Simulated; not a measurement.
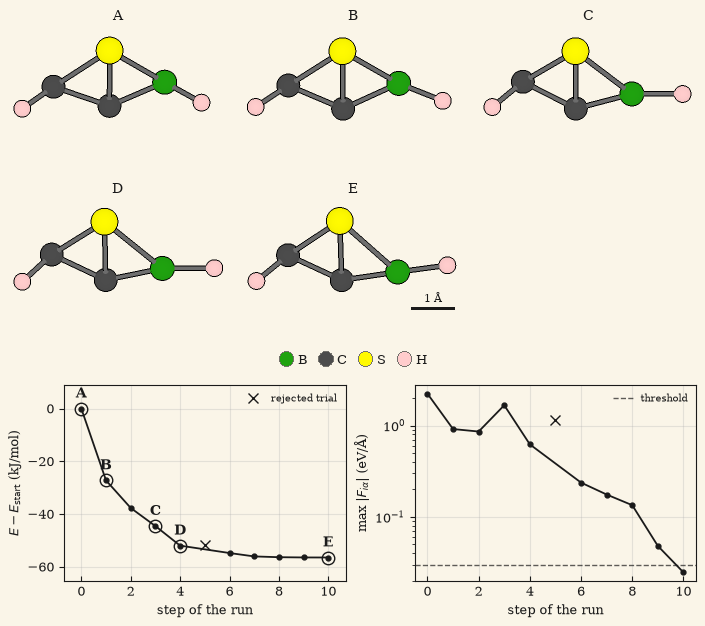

Frames of a relaxation of C2H2BS (charge −1), marked on the history of the run. The picture is a ball-and-stick view, seen from a free direction.



These are results of an electronic-structure code, RKS PBE-D4/def2-SVPD, not measurements.

Input file:
```yaml
crystal:
  periodic: [false, false, false]
  atoms:
    - {symbol: B, position_ang: [-1.321071, 0.208345, -0.256186]}
    - {symbol: C, position_ang: [1.225693, -0.421951, -0.417018]}
    - {symbol: S, position_ang: [-0.168101, -0.894556, 0.843865]}
    - {symbol: C, position_ang: [0.055251, 0.386585, -0.640118]}
    - {symbol: H, position_ang: [2.133096, -0.141355, 0.106591]}
    - {symbol: H, position_ang: [-1.961296, 0.902436, 0.400205]}
basis:
  gaussian: {orbitals: def2-SVPD}
total_charge: -1
hamiltonian: {xc: pbe, dispersion: d4}
relax: {f_tol: 0.03, max_steps: 250}
```

Run as
```bash
dft run in.yaml --threads 2 --pin off --events-out ev --progress --plain --max-ram 4352MiB
```

Q: What happens along the run?

A: The largest move after the best rigid fit is that of B1, 0.55 Å. By element the largest moves are B 0.55 Å, H 0.53 Å, C 0.17 Å, S 0.15 Å. Some distances before and after: B1–S3 1.938 → 2.036 Å, B1–H6 1.150 → 1.203 Å, C2–C4 1.440 → 1.400 Å, C2–H5 1.085 → 1.121 Å. Bond angles that change, for instance: C4–B1–H6 127.6° → 150.5°, S3–B1–H6 110.5° → 130.7°, C4–C2–H5 127.6° → 114.3°. The energy falls by 56.5 kJ/mol in 9 accepted moves (10 points after the start). Largest force component: 2.2 eV/Å at the start, 0.025 eV/Å at the end. The line search rejected the trial step at point 5 of the run, counted from 0. From step 0 to 1: H6 moves most (0.18 Å), energy −27.2 kJ/mol. From step 1 to 3: B1 moves most (0.28 Å), energy −17.3 kJ/mol. From step 3 to 4: B1 moves most (0.10 Å), energy −7.43 kJ/mol. From step 4 to 10: B1 moves most (0.17 Å), energy −4.50 kJ/mol.

| step | E − E(0), kJ/mol | largest force component, eV/Å | note |
| --- | --- | --- | --- |
| 0 | 0.00 | 2.2290 |  |
| 1 | -27.24 | 0.9145 |  |
| 2 | -37.70 | 0.8589 |  |
| 3 | -44.56 | 1.6657 |  |
| 4 | -51.99 | 0.6218 |  |
| 5 | -51.56 | 1.1451 | rejected |
| 6 | -54.79 | 0.2372 |  |
| 7 | -56.07 | 0.1757 |  |
| 8 | -56.37 | 0.1343 |  |
| 9 | -56.47 | 0.0481 |  |
| 10 | -56.49 | 0.0247 |  |

Time and hardware: the run behind this (6 atoms in its input) took 15 s on 2 threads of Intel Xeon Platinum 8559C. The host was shared, so the time is rough. The program was a development build.
